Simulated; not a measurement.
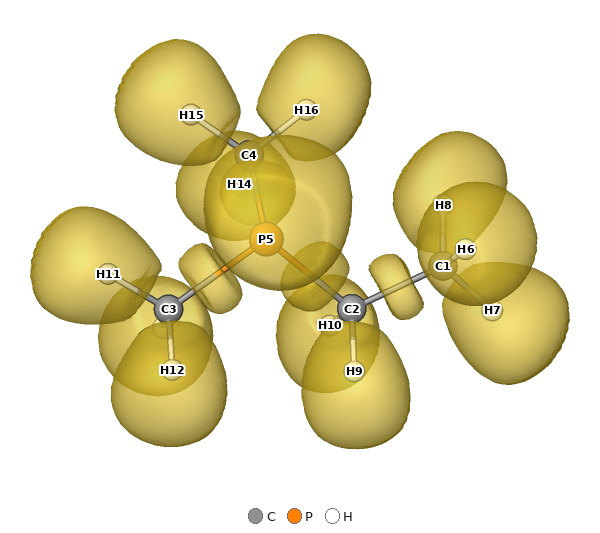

C4H11P (SMILES CCP(C)C). Isosurface of the electron localisation function at 0.75 (yellow), seen at a tilt. Core shells and regions of very low density are left out.

Geometry: r2SCAN-D4/def2-SVP.

Method: isolated molecule in a Gaussian basis; Kohn-Sham density functional theory, functional PBE0.

The calculation's input:

```
crystal:
  periodic: [false, false, false]
  atoms:
    - {symbol: C, position_ang: [-0.854522, -1.052154, -0.696207]}
    - {symbol: C, position_ang: [-0.890479, 0.403863, -0.240568]}
    - {symbol: C, position_ang: [-0.339971, 2.499961, 1.564034]}
    - {symbol: C, position_ang: [1.545099, 0.431817, 1.225370]}
    - {symbol: P, position_ang: [-0.277127, 0.647216, 1.505730]}
    - {symbol: H, position_ang: [-1.432922, -1.697880, -0.015957]}
    - {symbol: H, position_ang: [-1.277310, -1.164073, -1.707557]}
    - {symbol: H, position_ang: [0.175397, -1.443360, -0.728411]}
    - {symbol: H, position_ang: [-1.929427, 0.779836, -0.258859]}
    - {symbol: H, position_ang: [-0.309833, 1.047096, -0.929408]}
    - {symbol: H, position_ang: [0.136855, 2.857615, 2.490195]}
    - {symbol: H, position_ang: [-1.389567, 2.833584, 1.581463]}
    - {symbol: H, position_ang: [0.166512, 2.967048, 0.701385]}
    - {symbol: H, position_ang: [1.913952, 1.030365, 0.373786]}
    - {symbol: H, position_ang: [2.091735, 0.733560, 2.132912]}
    - {symbol: H, position_ang: [1.777148, -0.628833, 1.042257]}
basis:
  gaussian:
    orbitals: def2-SVPD
hamiltonian:
  xc: pbe0
output: {forces: true, orbitals: {seedname: orbitals}}
```

Command:

```sh
dft run input.yaml --threads 2 --pin off --max-ram 4350MiB --events-out events.jsonl --progress --plain --runs-dir runs
```

Where are the electrons localised?

Answer. The ELF exceeds this value in one region between bonded C–C atoms (shared pairs), three regions between bonded C–P atoms (shared pairs), eleven regions around hydrogen nuclei and one lobe on P, pointing away from the bonds (lone pairs).

Values along some short contacts:
C–C (1.53 Å): the ELF peaks at about 0.95 between the atoms: a shared electron pair. C–P (1.85 Å): the ELF peaks at about 0.95 between the atoms (a covalent bond).

Time and hardware: the run behind this (16 atoms in its input) took 20 s (wall time) on 2 threads of AMD EPYC (Zen 3). The host was shared with other jobs. The program was a development build.
